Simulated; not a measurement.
**Simulated STM of Al(332)**

Aim: Tersoff-Hamann images and vacuum spectra of Al(332).

Calculated with an electronic-structure code; plane-wave DFT, PBE, built-in PAW, in the first sound run; inputs show where later runs differ.

### 1. Set-up

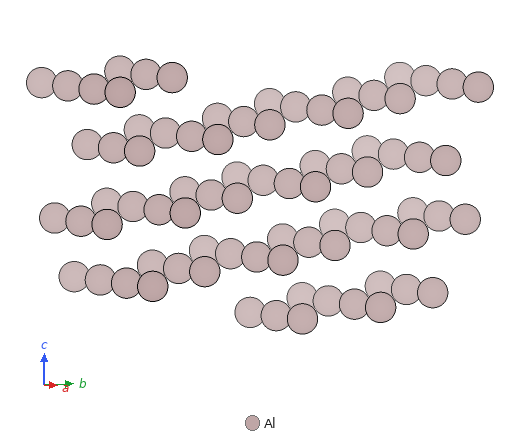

The starting structure, seen from the side, with the c axis up (aluminium light grey). 3×1×1 cells are drawn. Some periodic images of atoms are drawn too.

The cell holds 21 atoms: 21 Al. Its edges and angles: a = 2.864 Å, b = 13.432 Å, c = 25.635 Å, α = 90.0°, β = 90.0°, γ = 90.0°. Vacuum lies along c.

### 2. Relaxation

The structure is relaxed first, because levels and dipoles at a surface follow the positions of the outer atoms.

Contents of input.yaml:

```yaml
crystal:
  lattice:
    - [2.86378246, 0.0, 0.0]
    - [0.0, 13.4323304, 0.0]
    - [0.0, 0.0, 25.6346290124]
  atoms:
    - { symbol: Al, position: [0.5, 0.54545455, 0.3315827194] }
    - { symbol: Al, position: [0.0, 0.72727273, 0.3484244475] }
    - { symbol: Al, position: [0.5, 0.90909091, 0.3652661756] }
    - { symbol: Al, position: [0.0, 0.09090909, 0.3821079036] }
    - { symbol: Al, position: [0.5, 0.27272727, 0.3989496317] }
    - { symbol: Al, position: [0.0, 0.45454545, 0.4157913597] }
    - { symbol: Al, position: [0.5, 0.63636364, 0.4326330878] }
    - { symbol: Al, position: [0.0, 0.81818182, 0.4494748158] }
    - { symbol: Al, position: [0.5, 0.0, 0.4663165439] }
    - { symbol: Al, position: [0.0, 0.18181818, 0.4831582719] }
    - { symbol: Al, position: [0.5, 0.36363636, 0.5] }
    - { symbol: Al, position: [0.0, 0.54545455, 0.5168417281] }
    - { symbol: Al, position: [0.5, 0.72727273, 0.5336834561] }
    - { symbol: Al, position: [0.0, 0.90909091, 0.5505251842] }
    - { symbol: Al, position: [0.5, 0.09090909, 0.5673669122] }
    - { symbol: Al, position: [0.0, 0.27272727, 0.5842086403] }
    - { symbol: Al, position: [0.5, 0.45454545, 0.6010503683] }
    - { symbol: Al, position: [0.0, 0.63636364, 0.6178920964] }
    - { symbol: Al, position: [0.5, 0.81818182, 0.6347338244] }
    - { symbol: Al, position: [0.0, 0.0, 0.6515755525] }
    - { symbol: Al, position: [0.5, 0.18181818, 0.6684172806] }
kpoints:
  mp_grid: { grid: [10, 2, 1] }
hamiltonian:
  xc: pbe
scf:
  occupations: { method: fermi_dirac, width: 0.1 }
  convergence: { dr2_threshold: 1.0e-08 }
efield:
  axis: 3
  dipole_correction: true
  ramp_position: 0.97
  ramp_width: 0.06
relax:
  f_tol: 0.015
  max_steps: 90
  constraints: [{ sites: [0, 1, 2, 3, 4, 5, 6] }]
output:
  write_potential: true
  write_density: true
  volumetric_format: npy
```

Command:

```bash
$ dft run input.yaml --threads 2 --pin off --max-ram 3072MiB --backend cpu --events-out ev --progress --plain --runs-dir out
```

Numbers of over 12 decimals in the logs are rounded to 6 here.

What it wrote:

```text
Engine: dft, aarch64-unknown-linux-gnu
Pseudopotentials: kind: paw
Pseudopotential: Al, paw, valence charge 3, recommended cutoff 420 eV (normal), Al.paw
Functional definition: PBE
  parameter kappa = 0.804
  parameter beta = 0.066725
  exchange = pbe_x(kappa = kappa, mu = beta*pi^2/3)
  correlation = pbe_c(beta = beta)
Crystal: 21 atoms, lattice volume = 986.094 Å³
Basis set: ecut = 420 eV, 19269 PW (Γ), exchange–correlation on 40×180×360 points (8 copies of the dense FFT grid, shifted against one another)
Bands: 53, of which v1, the nominal top of the filled ones, is band 32 counted from 1 (31 counted from 0)
Symmetry: 2 space group operations
k-points: 12 of 20
Non-local potential: Al, projectors of the file, l = 0: 2, l = 1: 2, l = 2: 1
PAW form: soft (Blöchl's): semilocal exchange-correlation on the pseudo side does not see the compensation charge
PAW one-centre angular grid: Al, 110 points (default); XC on 64 Gauss nodes
Initial density: superposition of atomic densities (neutral atoms: chi_scale 0, normalization atom), corrected by the library's trained network
Initial wavefunctions: pseudopotential atomic-orbital guess
Functional: x = pbe(κ = 0.804, μ = 0.219515), c = pbe(β = 0.066725)
SCF iter   1: F=—  HF=-11283.175252 eV  |F-HF|=—  |Δ(HF+E_count)|=         —  Δρ=1.22e-3  dr2=1.07e-1  ethr=1.77e-3  p=0.000 e·Å  D=3.60e-10 V/Å  ΔV_dip=-0.00 eV  dr2_dipole=5.09e-8  V_vac-E_F(+/−)=3.97/3.97 eV  ⟨swp⟩=13.9  Hψ=4323  notcnv=0  defer=6
efield: sawtooth ramp at fractional position 0.9700 (set: `efield.ramp_position`, or a place that a band, a saddle search or an elastic batch's reference lends), width 0.0600; the density the first Hamiltonian is built on has a dipole p = 0.000 e·Å; the dipole correction subtracts the counter field D = 3.60e-10 V/Å, which shifts the + side's vacuum level by -0.00 eV against the − side's; the planar-averaged density in the ramp window peaks in size at 5.1e-7 e/Å³
preconditioner: auto → LDOS  [metal: Δε(μ)=0.006 eV  Ē_g=6.254 eV  σ=0.100 eV  W_gap=0.02  n_scr=80 (ndim 8)  ℏωp=9.4 eV  f_vac=0.529  D(μ)=10.65/eV (n_scr^D=50)  β→1.0]
SCF iter   2: F=—  HF=-11283.171904 eV  |F-HF|=—  |Δ(HF+E_count)|=   3.35e-3  Δρ=4.24e-4  dr2=5.34e-3  ethr=1.69e-4  p=0.000 e·Å  D=1.55e-6 V/Å  ΔV_dip=-0.00 eV  dr2_dipole=8.29e-10  V_vac-E_F(+/−)=4.05/4.05 eV  ⟨swp⟩=3.2  Hψ=1191  notcnv=0  defer=22
SCF iter   3: F=—  HF=-11283.171890 eV  |F-HF|=—  |Δ(HF+E_count)|=   1.40e-5  Δρ=1.75e-4  dr2=1.71e-3  ethr=8.48e-6  p=-0.000 e·Å  D=-1.50e-6 V/Å  ΔV_dip=0.00 eV  dr2_dipole=2.65e-8  V_vac-E_F(+/−)=4.05/4.05 eV  ⟨swp⟩=2.4  Hψ=1050  notcnv=0  defer=22
SCF iter   4: F=—  HF=-11283.171730 eV  |F-HF|=—  |Δ(HF+E_count)|=   1.60e-4  Δρ=5.98e-5  dr2=2.63e-4  ethr=2.72e-6  p=-0.000 e·Å  D=-1.29e-7 V/Å  ΔV_dip=0.00 eV  dr2_dipole=1.19e-9  V_vac-E_F(+/−)=4.05/4.05 eV  ⟨swp⟩=2.2  Hψ=875  notcnv=0  defer=22
SCF iter   5: F=—  HF=-11283.171729 eV  |F-HF|=—  |Δ(HF+E_count)|=   3.40e-7  Δρ=1.30e-5  dr2=1.12e-5  ethr=4.17e-7  p=-0.000 e·Å  D=-1.59e-7 V/Å  ΔV_dip=0.00 eV  dr2_dipole=2.46e-12  V_vac-E_F(+/−)=4.05/4.05 eV  ⟨swp⟩=2.0  Hψ=862  notcnv=0  defer=22
SCF iter   6: F=—  HF=-11283.172414 eV  |F-HF|=—  |Δ(HF+E_count)|=   6.85e-4  Δρ=2.72e-6  dr2=1.15e-7  ethr=1.77e-8  p=0.000 e·Å  D=2.90e-8 V/Å  ΔV_dip=-0.00 eV  dr2_dipole=2.39e-10  V_vac-E_F(+/−)=4.05/4.05 eV  ⟨swp⟩=2.7  Hψ=1110  notcnv=0  defer=22
SCF iter   7: F=—  HF=-11283.172394 eV  |F-HF|=—  |Δ(HF+E_count)|=   1.98e-5  Δρ=6.95e-7  dr2=1.58e-8  ethr=1.59e-11  p=-0.000 e·Å  D=-1.13e-7 V/Å  ΔV_dip=0.00 eV  dr2_dipole=2.94e-14  V_vac-E_F(+/−)=4.05/4.05 eV  ⟨swp⟩=11.4  Hψ=4639  notcnv=0
SCF iter   8: F=-11283.172394 eV  HF=-11283.172394 eV  |F-HF|=3.72e-9  |Δ(HF+E_count)|=   2.50e-8  Δρ=3.04e-7  dr2=2.55e-9  ethr=1.59e-11  p=-0.000 e·Å  D=-6.75e-8 V/Å  ΔV_dip=0.00 eV  dr2_dipole=5.93e-12  V_vac-E_F(+/−)=4.05/4.05 eV  ⟨swp⟩=9.8  Hψ=3897  notcnv=0
SCF 1 converged in 8 iterations: F = -11283.172394 eV  dr2 = 2.55e-9
  greatest PAW one-centre occupation: 0.487 electrons in one spin orbital (limit 2), on the Al atom at site 0 (counted from 0), in its partial waves of l = 0
relax step   1: F+E_penalty+E_count = -11283.17239430 eV  Δ(F+E_penalty+E_count) = +0.000e0 eV  max|allowed force component| = 2.317e-1 eV/Å  Δτ_max = 0.0000 Å  (8 SCF iters, accepted)
Initial density: handed on by an earlier stage of this run
Initial wavefunctions: those handed on with the density
iter 1 solved again at ethr=1.01e-4 eV; its pass at ethr=3.10e-3 eV (dr2=6.35e-2 eV) is discarded
SCF iter   1: F=—  HF=-11283.236294 eV  |F-HF|=—  |Δ(HF+E_count)|=         —  Δρ=1.36e-3  dr2=5.68e-2  ethr=1.01e-4  p=-0.000 e·Å  D=-6.72e-8 V/Å  ΔV_dip=0.00 eV  dr2_dipole=9.69e-6  V_vac-E_F(+/−)=4.06/4.06 eV  ⟨swp⟩=2.5  Hψ=2668  notcnv=0  defer=28
efield: sawtooth ramp at fractional position 0.9700 (set: `efield.ramp_position`, or a place that a band, a saddle search or an elastic batch's reference lends), width 0.0600; the density the first Hamiltonian is built on has a dipole p = -0.000 e·Å; the dipole correction subtracts the counter field D = -6.72e-8 V/Å, which shifts the + side's vacuum level by +0.00 eV against the − side's; the planar-averaged density in the ramp window peaks in size at 4.7e-8 e/Å³
preconditioner: auto → LDOS  [metal: Δε(μ)=0.027 eV  Ē_g=6.276 eV  σ=0.100 eV  W_gap=0.07  n_scr=80 (ndim 8)  ℏωp=9.4 eV  f_vac=0.532  D(μ)=10.37/eV (n_scr^D=50)  β→1.0]
SCF iter   2: F=—  HF=-11283.228069 eV  |F-HF|=—  |Δ(HF+E_count)|=   8.22e-3  Δρ=4.12e-4  dr2=4.39e-3  ethr=9.02e-5  p=0.003 e·Å  D=4.98e-4 V/Å  ΔV_dip=-0.01 eV  dr2_dipole=1.37e-7  V_vac-E_F(+/−)=4.04/4.05 eV  ⟨swp⟩=2.9  Hψ=967  notcnv=0  defer=28
SCF iter   3: F=—  HF=-11283.228050 eV  |F-HF|=—  |Δ(HF+E_count)|=   1.92e-5  Δρ=1.34e-4  dr2=7.99e-4  ethr=6.97e-6  p=0.001 e·Å  D=1.48e-4 V/Å  ΔV_dip=-0.00 eV  dr2_dipole=2.39e-6  V_vac-E_F(+/−)=4.04/4.05 eV  ⟨swp⟩=2.2  Hψ=1033  notcnv=0  defer=28
SCF iter   4: F=—  HF=-11283.227974 eV  |F-HF|=—  |Δ(HF+E_count)|=   7.60e-5  Δρ=4.17e-5  dr2=7.70e-5  ethr=1.27e-6  p=0.001 e·Å  D=2.09e-4 V/Å  ΔV_dip=-0.01 eV  dr2_dipole=1.00e-6  V_vac-E_F(+/−)=4.04/4.05 eV  ⟨swp⟩=2.2  Hψ=996  notcnv=0  defer=28
SCF iter   5: F=—  HF=-11283.228680 eV  |F-HF|=—  |Δ(HF+E_count)|=   7.06e-4  Δρ=1.01e-5  dr2=3.95e-6  ethr=1.22e-7  p=0.001 e·Å  D=2.36e-4 V/Å  ΔV_dip=-0.01 eV  dr2_dipole=2.19e-7  V_vac-E_F(+/−)=4.04/4.05 eV  ⟨swp⟩=2.7  Hψ=958  notcnv=0  defer=28
[...]
relax step   2: F+E_penalty+E_count = -11283.22865998 eV  Δ(F+E_penalty+E_count) = -5.627e-2 eV  max|allowed force component| = 7.361e-2 eV/Å  Δτ_max = 0.1391 Å  (7 SCF iters, accepted)
SCF iter   1: F=—  HF=-11283.233966 eV  |F-HF|=—  |Δ(HF+E_count)|=         —  Δρ=4.99e-4  dr2=1.08e-2  ethr=9.57e-5  p=0.001 e·Å  D=2.42e-4 V/Å  ΔV_dip=-0.01 eV  dr2_dipole=1.89e-5  V_vac-E_F(+/−)=4.04/4.05 eV  ⟨swp⟩=2.1  Hψ=1434  notcnv=0  defer=29
efield: sawtooth ramp at fractional position 0.9700 (set: `efield.ramp_position`, or a place that a band, a saddle search or an elastic batch's reference lends), width 0.0600; the density the first Hamiltonian is built on has a dipole p = 0.001 e·Å; the dipole correction subtracts the counter field D = 2.42e-4 V/Å, which shifts the + side's vacuum level by -0.01 eV against the − side's; the planar-averaged density in the ramp window peaks in size at 4.5e-8 e/Å³
preconditioner: auto → LDOS  [metal: Δε(μ)=0.005 eV  Ē_g=6.266 eV  σ=0.100 eV  W_gap=0.01  n_scr=80 (ndim 8)  ℏωp=9.4 eV  f_vac=0.531  D(μ)=10.50/eV (n_scr^D=50)  β→1.0]
SCF iter   2: F=—  HF=-11283.232480 eV  |F-HF|=—  |Δ(HF+E_count)|=   1.49e-3  Δρ=1.55e-4  dr2=7.63e-4  ethr=1.71e-5  p=0.002 e·Å  D=3.46e-4 V/Å  ΔV_dip=-0.01 eV  dr2_dipole=6.56e-5  V_vac-E_F(+/−)=4.04/4.05 eV  ⟨swp⟩=2.7  Hψ=1038  notcnv=0  defer=29
SCF iter   3: F=—  HF=-11283.232508 eV  |F-HF|=—  |Δ(HF+E_count)|=   2.82e-5  Δρ=5.20e-5  dr2=1.51e-4  ethr=1.21e-6  p=0.002 e·Å  D=3.99e-4 V/Å  ΔV_dip=-0.01 eV  dr2_dipole=8.18e-6  V_vac-E_F(+/−)=4.04/4.05 eV  ⟨swp⟩=2.0  Hψ=957  notcnv=0  defer=29
SCF iter   4: F=—  HF=-11283.232501 eV  |F-HF|=—  |Δ(HF+E_count)|=   6.42e-6  Δρ=1.22e-5  dr2=7.93e-6  ethr=2.39e-7  p=0.002 e·Å  D=4.15e-4 V/Å  ΔV_dip=-0.01 eV  dr2_dipole=2.29e-7  V_vac-E_F(+/−)=4.04/4.05 eV  ⟨swp⟩=2.3  Hψ=1008  notcnv=0  defer=29
SCF iter   5: F=—  HF=-11283.233136 eV  |F-HF|=—  |Δ(HF+E_count)|=   6.35e-4  Δρ=3.91e-6  dr2=5.34e-7  ethr=1.26e-8  p=0.002 e·Å  D=4.30e-4 V/Å  ΔV_dip=-0.01 eV  dr2_dipole=1.38e-9  V_vac-E_F(+/−)=4.04/4.05 eV  ⟨swp⟩=2.5  Hψ=1128  notcnv=0  defer=29
SCF iter   6: F=—  HF=-11283.233136 eV  |F-HF|=—  |Δ(HF+E_count)|=   1.51e-7  Δρ=1.05e-6  dr2=2.69e-8  ethr=8.47e-10  p=0.002 e·Å  D=4.40e-4 V/Å  ΔV_dip=-0.01 eV  dr2_dipole=1.09e-9  V_vac-E_F(+/−)=4.04/4.05 eV  ⟨swp⟩=2.3  Hψ=1006  notcnv=0  defer=29
SCF iter   7: F=-11283.233136 eV  HF=-11283.233136 eV  |F-HF|=7.34e-9  |Δ(HF+E_count)|=   4.55e-8  Δρ=2.72e-7  dr2=1.84e-9  ethr=1.59e-11  p=0.002 e·Å  D=4.46e-4 V/Å  ΔV_dip=-0.01 eV  dr2_dipole=1.03e-12  V_vac-E_F(+/−)=4.04/4.05 eV  ⟨swp⟩=10.5  Hψ=4175  notcnv=0
SCF 3 converged in 7 iterations: F = -11283.233136 eV  dr2 = 1.84e-9
relax step   3: F+E_penalty+E_count = -11283.23313610 eV  Δ(F+E_penalty+E_count) = -4.476e-3 eV  max|allowed force component| = 1.479e-2 eV/Å  Δτ_max = 0.0505 Å  (7 SCF iters, accepted)
NSCF: frozen V_eff on 12 k-points
the band table was solved once a step of the walk had ended and its energy, with any forces and stress, was formed, with the checks that follow a solve (4711 applications of the Hamiltonian). They found nothing against the state; the energy, forces and stress were not computed again (output.eigenvalues in the input reference)
SCF converged after 7 iterations
Free energy (F): -11283.233136 eV
Harris-Foulkes:  -11283.233136 eV  (|F-HF|=7.34e-9)
Internal energy: -11282.893603 eV  (E = F + TS)
E sigma→0 (E₀):  -11283.063370 eV
Entropy (-TS):   -0.339533 eV (-16.168 meV/atom)
Fermi energy:    0.222480 eV
Dipole field:    D = 0.000446 V/Å  (p = 0.002429 e·Å, saw-weighted, corrected)
Work function:   Φ+ = 4.0394 eV   Φ− = 4.0508 eV
Levels:          The Fermi level and band energies are counted from a zero that moves with the ramp; work functions are not
--- Per-component energies (eV) ---
  E_band       = -246.674701
  E_kinetic    = 456.408243
  E_local      = -16267.791045  (includes V_loc(G=0)·N_el)
  E_nonlocal   = 219.653948
  E_hartree    = 8006.064054
  E_xc         = -821.549563
  E_vxc        = -590.710957  (∫ρ·V_xc dr)
  E_paw        = -9813.346234  (= ΣΔE_a)
  E_vpaw       = -76.362389  (= ΣTr[D̂ρ^β])
  E_aug_tail   = -0.000045  (compensation charges beyond the density's cutoff)
  E_efield     = 0.000001  (sawtooth field / dipole correction)
  E_vefield    = 0.000349  (∫n·V_field dr)
  E_ewald      = 6937.667038
  E_smearing   = -0.339533  (= −TS)
  E_closure    = 0.000000  (closes the sum)
  Σ components = -11283.233136   (vs F -11283.233136, Δ=0.00e0)
--- Forces (eV/Å), atoms counted from 1 ---
  atom   1  Al     0.00000000     0.08411023     0.23411992
  atom   2  Al     0.00000000     0.13821510     0.01056558
  atom   3  Al    -0.00000000    -0.00016204    -0.11844622
  atom   4  Al     0.00000000     0.00674842     0.02886919
  atom   5  Al     0.00000000     0.00907175     0.03911563
  atom   6  Al    -0.00000000    -0.21263439    -0.19052459
  atom   7  Al    -0.00000000    -0.02967658    -0.01991755
  atom   8  Al     0.00000000     0.00028062     0.01478780
  atom   9  Al     0.00000000    -0.00435200     0.01076054
  atom  10  Al     0.00000000    -0.00715248     0.00932748
  atom  11  Al     0.00000000    -0.00060442     0.00499923
  atom  12  Al    -0.00000000     0.00435885    -0.00240647
  atom  13  Al    -0.00000000     0.00734409    -0.00907356
  atom  14  Al    -0.00000000    -0.00114155    -0.00934750
  atom  15  Al    -0.00000000    -0.00569565    -0.00965618
  atom  16  Al     0.00000000    -0.00207719     0.00778158
  atom  17  Al    -0.00000000    -0.00293150    -0.00264318
  atom  18  Al     0.00000000     0.00000044     0.00416251
  atom  19  Al    -0.00000000     0.00569617    -0.00028389
  atom  20  Al    -0.00000000     0.00791552    -0.00568556
  atom  21  Al     0.00000000     0.00268893     0.00349439
  max |Σ_I F_I| component: 2.32e-6 eV/Å
--- Band table (eV; the first three rows and the last of 12) ---
  k-point 0: bands = [... 28 lower, -0.3019, -0.2189, -0.0829, 0.2826, 0.8762, 1.3060, 1.5297, 1.9927, ... 17 higher]
  k-point 1: bands = [... 28 lower, -0.1930, -0.1139, 0.0560, 0.4487, 0.4976, 0.6360, 0.9773, 1.2761, ... 17 higher]
  k-point 2: bands = [... 28 lower, -0.1373, -0.0618, 0.0841, 0.4474, 1.0326, 1.4616, 1.6754, 2.1503, ... 17 higher]
  k-point 11: bands = [... 28 lower, -0.8371, -0.6098, -0.4104, -0.3642, -0.1658, -0.0965, -0.0551, 0.0335, ... 17 higher]
--- Relaxed structure (3 steps of the walk, 3 accepted, 0 SCFs on fresh bases) ---
  F+E_penalty+E_count = -11283.23313610 eV   max|allowed force component| = 1.479e-2 eV/Å
  atoms:
    - { symbol: Al, position: [0.5, 0.54545455, 0.3315827194] }
    - { symbol: Al, position: [0.0, 0.72727273, 0.348424] }
    - { symbol: Al, position: [0.5, 0.909091, 0.3652661756] }
    - { symbol: Al, position: [0.0, 0.09090909, 0.3821079036] }
    - { symbol: Al, position: [0.5, 0.27272727, 0.398950] }
    - { symbol: Al, position: [0.0, 0.454545, 0.415791] }
    - { symbol: Al, position: [0.5, 0.63636364, 0.432633] }
    - { symbol: Al, position: [1.4073041098511244e-19, 0.816948, 0.449616] }
    - { symbol: Al, position: [0.5, 1.2635874122256203e-5, 0.465756] }
    - { symbol: Al, position: [9.652214208502982e-19, 0.186182, 0.484130] }
    - { symbol: Al, position: [0.5, 0.366450, 0.499851] }
    - { symbol: Al, position: [-1.771060934431186e-18, 0.548557, 0.515060] }
    - { symbol: Al, position: [0.5, 0.731313, 0.533707] }
    - { symbol: Al, position: [-9.47612986174111e-19, 0.913098, 0.549572] }
    - { symbol: Al, position: [0.5, 0.096266, 0.565084] }
    - { symbol: Al, position: [1.820220297575231e-18, 0.283904, 0.586040] }
    - { symbol: Al, position: [0.5, 0.463056, 0.599653] }
    - { symbol: Al, position: [-2.67758850979531e-19, 0.641363, 0.617623] }
    - { symbol: Al, position: [0.5, 0.818789, 0.636159] }
    - { symbol: Al, position: [-1.8887622251586787e-18, -0.00290785, 0.649675] }
    - { symbol: Al, position: [0.5, 0.177443, 0.663167] }
```

Run time: 4.8 min. Hardware: 2 threads of Arm Neoverse N1, shared host; peak memory 1.2 GiB.

The steps of the relaxation:

```csv
step,energy less that of the first step (eV),largest force component (eV/Å)
1,0.0000,0.2317
2,-0.0563,0.0736
3,-0.0607,0.0148
```

The run keeps the 2 symmetry operations that it works with, so distortions that break them were not tested.

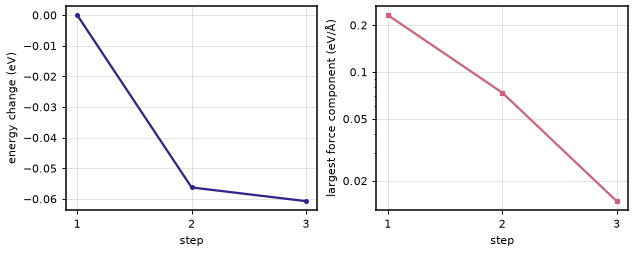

Energy and largest force along the relaxation.

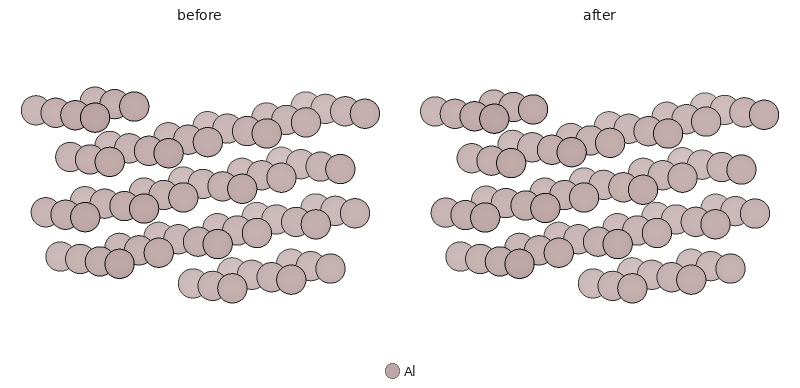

The structure before and after the relaxation, drawn at the same scale.

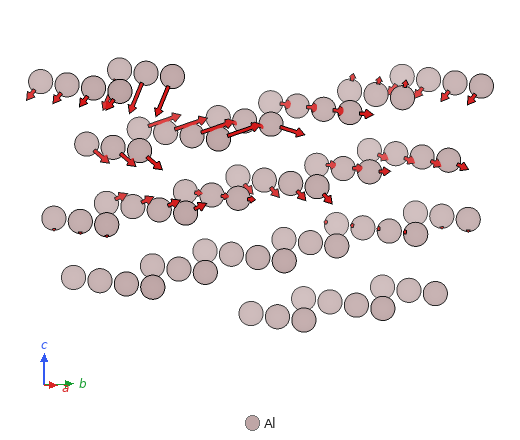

Displacements in the relaxation, exaggerated; the longest in the cell stands for 0.16 Å. 3×1×1 cells are drawn. Some periodic images of atoms are drawn too.

The atoms that moved most (Å):

```csv
atom,dx,dy,dz,length
Al16,0.000,0.150,0.047,0.157
Al21,0.000,-0.059,-0.135,0.147
Al17,0.000,0.114,-0.036,0.120
Al15,0.000,0.072,-0.059,0.093
Al18,0.000,0.067,-0.007,0.068
Al10,0.000,0.059,0.025,0.064
Al20,0.000,-0.039,-0.049,0.062
Al12,0.000,0.042,-0.046,0.062
```

This step gave:

```yaml
energy_at_zero_smearing: -11283.0634 eV
work_function_upper_face: 4.039 eV
dipole_along_the_normal: 0.002429 e·Å
```

The relaxation took 3 steps and lowered the energy by 0.061 eV; the largest force on the free atoms ends at 0.015 eV/Å.

The work function of the upper face is 4.04 eV.

(Part 1 of 3 ends here.)

[Logs are printed without paths, hosts, clocks, repeated set-up lines and the standing remarks that a program may print on its own settings, such as how far it seeks lower states.]

[Hosts, paths, dates, database ids (printed as entryN), source tags and the programs' standing remarks are cut or masked in the printed files.]
